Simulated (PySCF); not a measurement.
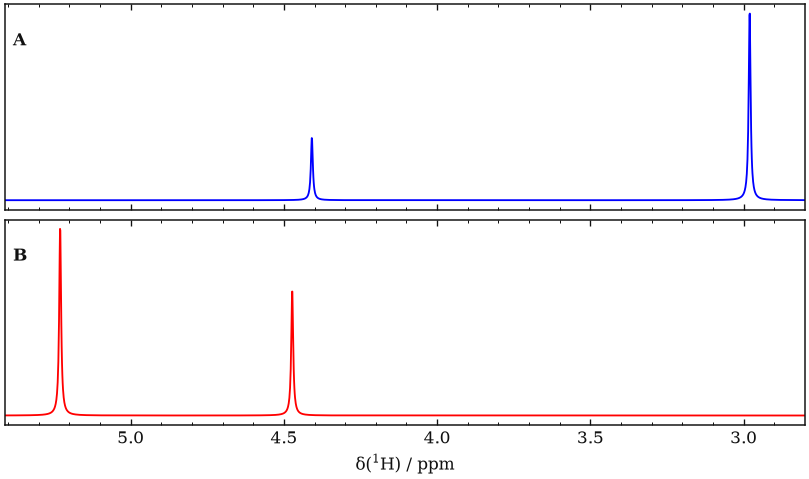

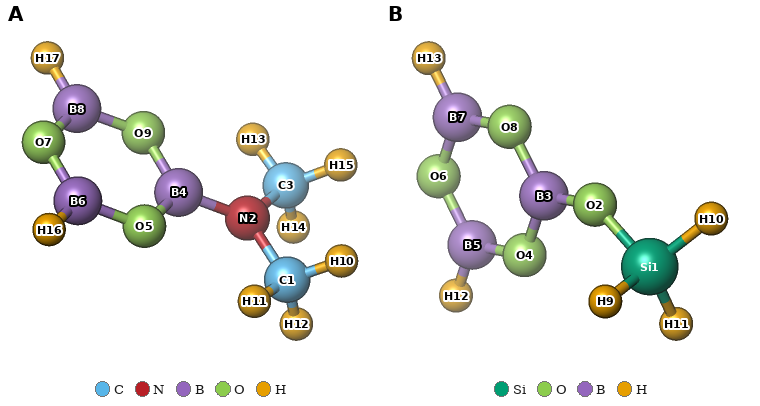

Related molecules: A is C₂H₈B₃NO₃, SMILES CN(C)B1OBOBO1; B is B₃SiH₅O₄, SMILES [SiH3]OB1OBOBO1. GIAO ¹H shifts against TMS, PBE0/pcSseg-1, PySCF, at a GFN2-xTB geometry (no frequency check); fully decoupled, line heights follow the number of nuclei within a panel, widths are arbitrary (no quadrupolar broadening); values of one conformer, averaged over methyl-type rotors and exact or near symmetry; other conformers aren't averaged in.

Question: Assign the ¹H signals of each molecule.

Answer: A: 4.41 (H16, H17); 2.98 (H10, H11, H12, H13, H14, H15)
B: 5.23 (H9, H10, H11); 4.47 (H12, H13)

Limits of at least one run: the tight-binding geometry is rougher than a DFT one and adds to the error.

Cost: of two timed runs behind this (PBE0/pcSseg-1 NMR shielding; inputs of 13 to 17 atoms), the shorter needed 22 s of wall time and the longer 29 s, on one thread (processor not recorded).
